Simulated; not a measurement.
## Geometry relaxation, with input and output: CF₃O₃S

CF₃O₃S, multiplicity 2, computed with HF/3-21G, UHF.

The geometry was optimised with HF/3-21G. Figures and captions count atoms from 1; the log counts them from 0 in places.

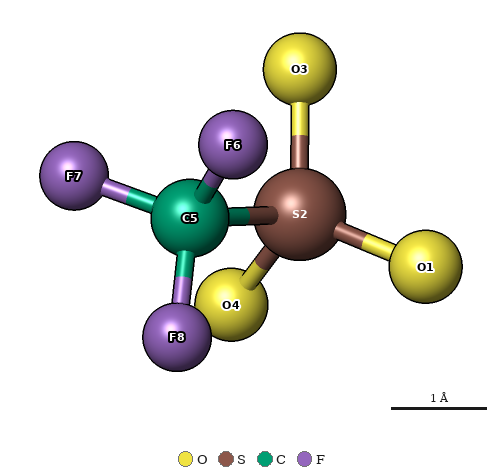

**Figure 1.** The starting structure (ball-and-stick view, seen at a tilt; atoms are numbered from 1 in the order of the input). Bond lengths as drawn: C–F 1.35 Å, C–S 1.84 Å and O–S 1.57 Å.

**Input**
```yaml
basis:
  gaussian:
    orbitals: 3-21G.json
crystal:
  periodic: [false, false, false]
  atoms:
    - symbol: O
      position_ang: [-0.551015, -1.849471, 0.580902]
    - symbol: S
      position_ang: [0.505198, -0.839757, 0.007709]
    - symbol: O
      position_ang: [1.703251, -0.489836, 0.959487]
    - symbol: O
      position_ang: [0.866314, -1.016000, -1.509589]
    - symbol: C
      position_ang: [-0.445365, 0.740307, -0.006796]
    - symbol: F
      position_ang: [-0.850646, 1.068050, 1.233280]
    - symbol: F
      position_ang: [0.308580, 1.749728, -0.478064]
    - symbol: F
      position_ang: [-1.536317, 0.637008, -0.786930]
magnetization:
  spin_polarized: true
  initial_magnetization: 1
hamiltonian:
  xc: hf
relax: {}
```

Command:
```bash
dft run molecule.yaml --threads 1 --pin off --max-ram 3480MiB --events-out events.jsonl --progress --plain --runs-dir runs
```

**The program's output**
```
The last accepted step is kept in runs//last_step.txt (removed where the run ends without a failure and the disk answers)
Functional definition: HF
  name "HF"
  exchange = exact_x
  correlation = 0
862 factors; integrals over basis functions are off by at most 7.5e-5 eV
mean field evaluation 1: about -25915.2747 eV, gradient 5.1e1 eV
mean field evaluation 2: about -25915.2829 eV, gradient 5.1e1 eV
mean field evaluation 4: about -25928.2263 eV, gradient 3.6e0 eV
mean field evaluation 8: about -25928.4370 eV, gradient 1.4e-1 eV
mean field evaluation 16: about -25928.4385 eV, gradient 3.2e-3 eV
mean field evaluation 32: about -25930.4122 eV, gradient 2.1e-5 eV
mean field evaluation 64: about -25930.3487 eV, gradient 2.9e-1 eV
mean field evaluation 96: about -25929.2094 eV, gradient 5.9e-1 eV
mean field evaluation 128: about -25929.6383 eV, gradient 3.2e0 eV
mean field evaluation 160: about -25928.8269 eV, gradient 2.7e0 eV
mean field evaluation 192: about -25928.2120 eV, gradient 3.6e0 eV
mean field evaluation 224: about -25928.6058 eV, gradient 1.4e0 eV
mean field -25930.41217312 eV, -952.9250710975 hartree, gradient 7.9e-6 eV, S^2 0.761840; 4 other end points of the search recorded, 0 dependent functions left out
the calculation of the forces begins
reference -25930.41217312 eV, -952.9250710975 hartree; 37, 36 occupied and 39, 40 virtual orbitals, 862 factors
relax step   1: F+E_penalty+E_count = -25930.41217312 eV  Δ(F+E_penalty+E_count) = +0.000e0 eV  max|allowed force component| = 5.480e0 eV/Å  Δτ_max = 0.0000 Å  (485 SCF iters, accepted)
these checks for a lower state are left out or cut short: starts, cluster_reference, orbital_swaps, neighbouring_geometries, increment
862 factors; integrals over basis functions are off by at most 7.9e-5 eV
mean field -25930.87511120 eV, -952.9420837580 hartree, gradient 4.7e-6 eV, S^2 0.759433; 0 other end points of the search recorded, 0 dependent functions left out
the calculation of the forces begins
reference -25930.87511120 eV, -952.9420837580 hartree; 37, 36 occupied and 39, 40 virtual orbitals, 862 factors
relax step   2: F+E_penalty+E_count = -25930.87511120 eV  Δ(F+E_penalty+E_count) = -4.629e-1 eV  max|allowed force component| = 2.926e0 eV/Å  Δτ_max = 0.0669 Å  (61 SCF iters, accepted)
these checks for a lower state are left out or cut short: starts, cluster_reference, orbital_swaps, neighbouring_geometries, increment
862 factors; integrals over basis functions are off by at most 8.0e-5 eV
mean field evaluation 256: about -25931.0904 eV, gradient 5.3e-5 eV
mean field -25931.09036831 eV, -952.9499943109 hartree, gradient 6.8e-6 eV, S^2 0.767094; 0 other end points of the search recorded, 0 dependent functions left out
the calculation of the forces begins
reference -25931.09036831 eV, -952.9499943109 hartree; 37, 36 occupied and 39, 40 virtual orbitals, 862 factors
relax step   3: F+E_penalty+E_count = -25931.09036831 eV  Δ(F+E_penalty+E_count) = -2.153e-1 eV  max|allowed force component| = 1.005e0 eV/Å  Δτ_max = 0.0790 Å  (62 SCF iters, accepted)
these checks for a lower state are left out or cut short: starts, cluster_reference, orbital_swaps, neighbouring_geometries, increment
862 factors; integrals over basis functions are off by at most 8.1e-5 eV
mean field -25931.10728079 eV, -952.9506158334 hartree, gradient 2.3e-7 eV, S^2 0.772585; 0 other end points of the search recorded, 0 dependent functions left out
the calculation of the forces begins
reference -25931.10728079 eV, -952.9506158334 hartree; 37, 36 occupied and 39, 40 virtual orbitals, 862 factors
relax step   4: F+E_penalty+E_count = -25931.10728079 eV  Δ(F+E_penalty+E_count) = -1.691e-2 eV  max|allowed force component| = 2.981e-1 eV/Å  Δτ_max = 0.0225 Å  (92 SCF iters, accepted)
these checks for a lower state are left out or cut short: starts, cluster_reference, orbital_swaps, neighbouring_geometries, increment
862 factors; integrals over basis functions are off by at most 8.1e-5 eV
mean field -25931.11008987 eV, -952.9507190649 hartree, gradient 1.3e-7 eV, S^2 0.773254; 0 other end points of the search recorded, 0 dependent functions left out
the calculation of the forces begins
reference -25931.11008987 eV, -952.9507190649 hartree; 37, 36 occupied and 39, 40 virtual orbitals, 862 factors
relax step   5: F+E_penalty+E_count = -25931.11008987 eV  Δ(F+E_penalty+E_count) = -2.809e-3 eV  max|allowed force component| = 6.966e-2 eV/Å  Δτ_max = 0.0082 Å  (90 SCF iters, accepted)
these checks for a lower state are left out or cut short: starts, cluster_reference, orbital_swaps, neighbouring_geometries, increment
862 factors; integrals over basis functions are off by at most 8.1e-5 eV
mean field evaluation 288: about -25931.1105 eV, gradient 4.5e-2 eV
mean field -25931.11051881 eV, -952.9507348283 hartree, gradient 1.7e-7 eV, S^2 0.771991; 0 other end points of the search recorded, 0 dependent functions left out
the calculation of the forces begins
reference -25931.11051881 eV, -952.9507348283 hartree; 37, 36 occupied and 39, 40 virtual orbitals, 862 factors
relax step   6: F+E_penalty+E_count = -25931.11051881 eV  Δ(F+E_penalty+E_count) = -4.289e-4 eV  max|allowed force component| = 2.135e-2 eV/Å  Δτ_max = 0.0054 Å  (90 SCF iters, accepted)
these checks for a lower state are left out or cut short: starts, cluster_reference, orbital_swaps, neighbouring_geometries, increment
862 factors; integrals over basis functions are off by at most 8.1e-5 eV
mean field -25931.11055324 eV, -952.9507360935 hartree, gradient 1.3e-7 eV, S^2 0.771534; 0 other end points of the search recorded, 0 dependent functions left out
the calculation of the forces begins
reference -25931.11055324 eV, -952.9507360935 hartree; 37, 36 occupied and 39, 40 virtual orbitals, 862 factors
relax step   7: F+E_penalty+E_count = -25931.11055324 eV  Δ(F+E_penalty+E_count) = -3.443e-5 eV  max|allowed force component| = 6.564e-3 eV/Å  Δτ_max = 0.0023 Å  (91 SCF iters, accepted)
862 factors; integrals over basis functions are off by at most 8.1e-5 eV
mean field evaluation 320: about -25919.0637 eV, gradient 5.1e1 eV
mean field evaluation 352: about -25931.0605 eV, gradient 1.6e-1 eV
mean field evaluation 384: about -25930.9973 eV, gradient 8.7e-1 eV
mean field evaluation 416: about -25931.0064 eV, gradient 1.8e-1 eV
mean field evaluation 448: about -25929.3770 eV, gradient 5.4e-1 eV
mean field evaluation 480: about -25921.5344 eV, gradient 2.7e1 eV
mean field evaluation 512: about -25924.9246 eV, gradient 2.3e0 eV
mean field evaluation 544: about -25930.8672 eV, gradient 1.7e0 eV
mean field evaluation 576: about -25931.0989 eV, gradient 5.0e-1 eV
```

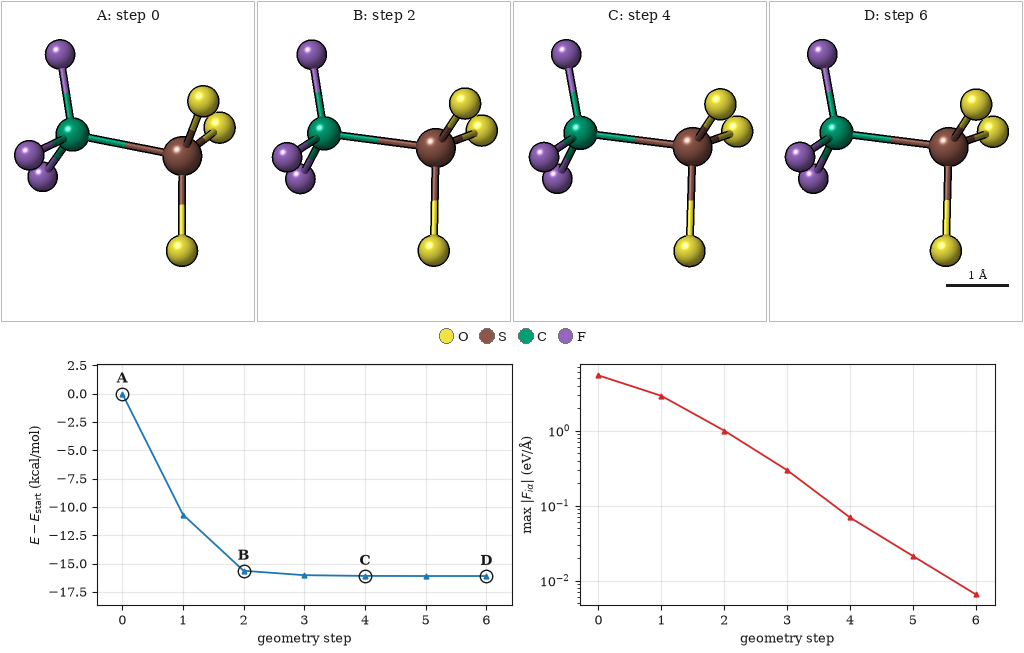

**Figure 2.** Frames of the relaxation (ball-and-stick view, seen at a tilt) above the curves, on which the letters mark them (the first geometry is step 0 here and step 1 in the log).

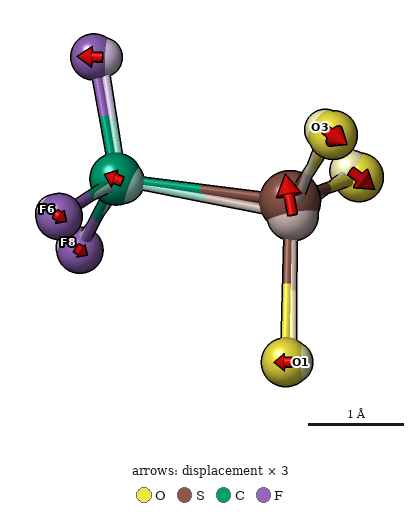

**Figure 3.** Start (faint) and end (solid) with the displacements as red arrows, magnified 3 times (ball-and-stick view, seen at a tilt). The two geometries are laid on each other by the best rigid fit. The energy falls by 16.1 kcal/mol in 6 geometry steps. Largest force component: 5.5 eV/Å at the start, 0.0066 eV/Å at the end. The atom that moves furthest after the best rigid fit is S2 (0.15 Å). Largest moves by element: S 0.15 Å, O 0.11 Å, F 0.09 Å, C 0.07 Å. Among the contacts that change: O1–S2 1.570 → 1.721 Å, C5–F6 1.345 → 1.328 Å, S2–C5 1.844 → 1.862 Å. Among the angles that change: O1–S2–O3 115.8° → 108.0°, O3–S2–C5 102.0° → 109.3°, O3–S2–O4 115.8° → 122.5°. (Atoms are counted from 1 in the order of the input.)

```
mean field -25931.11055324 eV, -952.9507360935 hartree, gradient 9.5e-6 eV, S^2 0.771534; 6 other end points of the search recorded, 0 dependent functions left out
the calculation of the forces begins
reference -25931.11055324 eV, -952.9507360935 hartree; 37, 36 occupied and 39, 40 virtual orbitals, 862 factors
Total energy: -25931.11055324 eV, -952.9507360935 hartree
Atom 0 at    -0.595696    -1.799285     0.585534 Å, force     0.000025     0.001587    -0.000341 eV/Å
Atom 1 at     0.588654    -0.722235    -0.045638 Å, force    -0.003011     0.001295     0.000768 eV/Å
Atom 2 at     1.731760    -0.583378     1.016960 Å, force     0.000929     0.000612     0.000110 eV/Å
Atom 3 at     0.867006    -1.127007    -1.533509 Å, force     0.000564     0.000373    -0.000851 eV/Å
Atom 4 at    -0.471475     0.807692    -0.012311 Å, force    -0.006565     0.006542     0.000818 eV/Å
Atom 5 at    -0.839796     1.017034     1.245802 Å, force     0.002184    -0.003606    -0.000145 eV/Å
Atom 6 at     0.247916     1.823108    -0.472958 Å, force     0.003562    -0.003280    -0.000482 eV/Å
Atom 7 at    -1.528370     0.584101    -0.783880 Å, force     0.002312    -0.003523     0.000123 eV/Å
Dipole moment:    -0.460221     0.265469     0.099456 e Å
```

**Trajectory as extended XYZ (Å, eV, eV/Å), 7 frames, from step=1 to step=7**
```
8
Properties=species:S:1:pos:R:3:forces:R:3 step=1 energy=-25930.41217
O    -0.5510   -1.8495    0.5809   -3.3122  -3.5578   1.8810
S     0.5052   -0.8398    0.0077    3.9450   5.4800  -2.5051
O     1.7033   -0.4898    0.9595    0.1354  -0.6633   0.9442
O     0.8663   -1.0160   -1.5096   -0.3605  -0.9751  -0.5188
C    -0.4454    0.7403   -0.0068   -1.4402   2.1433   0.0316
F    -0.8506    1.0680    1.2333    0.4037  -0.6948  -0.3209
F     0.3086    1.7497   -0.4781    0.0311  -1.1594   0.2368
F    -1.5363    0.6370   -0.7869    0.5978  -0.5728   0.2512
8
Properties=species:S:1:pos:R:3:forces:R:3 step=2 energy=-25930.87511
O    -0.5703   -1.8252    0.5823   -1.7936  -1.8604   1.0045
S     0.5201   -0.7772   -0.0107    2.9263   2.6791  -1.5630
O     1.7294   -0.5291    0.9729   -0.3757  -0.3584   0.4209
O     0.8843   -1.0604   -1.5202   -0.5027  -0.4382   0.0466
C    -0.4709    0.7797   -0.0065   -0.6162   0.4979   0.1028
F    -0.8527    1.0455    1.2475    0.1504  -0.1851  -0.3643
F     0.3034    1.7553   -0.4775   -0.1453  -0.2796   0.1090
F    -1.5435    0.6113   -0.7878    0.3568  -0.0554   0.2434
8
Properties=species:S:1:pos:R:3:forces:R:3 step=3 energy=-25931.09037
O    -0.5966   -1.7954    0.5849   -0.2515  -0.2279   0.1340
S     0.5691   -0.7221   -0.0390    1.0047   0.0164  -0.3443
O     1.7499   -0.5842    1.0002   -0.4119   0.0100  -0.0364
O     0.8916   -1.1238   -1.5316   -0.3103   0.0739   0.2635
C    -0.4795    0.8058   -0.0092   -0.1503  -0.0690   0.0656
F    -0.8538    1.0254    1.2458    0.0579   0.0059   0.0066
F     0.2601    1.8010   -0.4725    0.0196   0.1948  -0.0482
F    -1.5407    0.5934   -0.7786    0.0419  -0.0041  -0.0408
8
Properties=species:S:1:pos:R:3:forces:R:3 step=4 energy=-25931.10728
O    -0.6060   -1.7920    0.5874    0.0432   0.0310  -0.0212
S     0.5839   -0.7182   -0.0449    0.2981  -0.1719  -0.0645
O     1.7426   -0.5871    1.0093   -0.1851   0.0215  -0.0293
O     0.8808   -1.1289   -1.5329   -0.1340   0.0537   0.1215
C    -0.4746    0.8088   -0.0115    0.0090  -0.0546   0.0086
F    -0.8437    1.0148    1.2466    0.0095   0.0419   0.0131
F     0.2488    1.8204   -0.4728   -0.0355   0.0457   0.0023
F    -1.5318    0.5822   -0.7812   -0.0052   0.0327  -0.0304
8
Properties=species:S:1:pos:R:3:forces:R:3 step=5 energy=-25931.11009
O    -0.6027   -1.7969    0.5874    0.0696   0.0516  -0.0346
S     0.5885   -0.7214   -0.0458    0.0118  -0.0697   0.0108
O     1.7361   -0.5846    1.0135   -0.0427   0.0047   0.0083
O     0.8727   -1.1273   -1.5331   -0.0397   0.0066   0.0173
C    -0.4720    0.8078   -0.0122   -0.0113  -0.0009   0.0040
F    -0.8402    1.0158    1.2463    0.0031   0.0005  -0.0077
F     0.2464    1.8238   -0.4726    0.0023   0.0041  -0.0016
F    -1.5289    0.5828   -0.7835    0.0069   0.0030   0.0035
8
Properties=species:S:1:pos:R:3:forces:R:3 step=6 energy=-25931.11052
O    -0.5976   -1.7982    0.5859    0.0206   0.0155  -0.0103
S     0.5889   -0.7217   -0.0458   -0.0213  -0.0154   0.0105
O     1.7323   -0.5836    1.0163    0.0025   0.0020   0.0072
O     0.8679   -1.1270   -1.5332   -0.0025  -0.0011  -0.0075
C    -0.4717    0.8081   -0.0123    0.0117  -0.0199   0.0003
F    -0.8392    1.0160    1.2462   -0.0062   0.0059  -0.0048
F     0.2475    1.8236   -0.4729   -0.0019   0.0049  -0.0003
F    -1.5280    0.5829   -0.7841   -0.0028   0.0080   0.0049
8
Properties=species:S:1:pos:R:3:forces:R:3 step=7 energy=-25931.11055
O    -0.5957   -1.7993    0.5855    0.0000   0.0016  -0.0003
S     0.5887   -0.7222   -0.0456   -0.0030   0.0013   0.0008
O     1.7318   -0.5834    1.0170    0.0009   0.0006   0.0001
O     0.8670   -1.1270   -1.5335    0.0006   0.0004  -0.0008
C    -0.4715    0.8077   -0.0123   -0.0066   0.0065   0.0008
F    -0.8398    1.0170    1.2458    0.0022  -0.0036  -0.0001
F     0.2479    1.8231   -0.4730    0.0036  -0.0033  -0.0005
F    -1.5284    0.5841   -0.7839    0.0023  -0.0035   0.0001
```

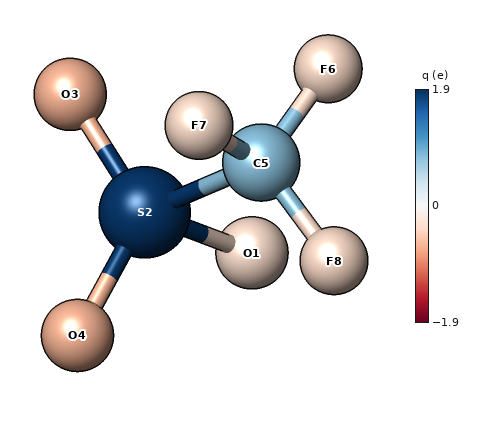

**Figure 4.** Mulliken charges, as the colour of each atom (ball-and-stick view, seen at a tilt; atoms are numbered from 1 in the order of the input). By element: O −0.64 to −0.32, S +1.83, C +0.79 and F −0.34 e.

**Results in brief**

| quantity | value |
| --- | --- |
| outcome | converged |
| total energy | −952.950736 hartree |
| basis functions | 76 |
| largest force | 0.009 eV/Å |
| ⟨S²⟩ | 0.772 |
| SCF solution under orbital rotations | stable |
| dipole moment | 2.60 D |
| hardware | 1 thread of Arm Neoverse V1, 24 GiB of memory available, shared host |
| wall time | 60 s |
| peak memory | 0.24 GiB |
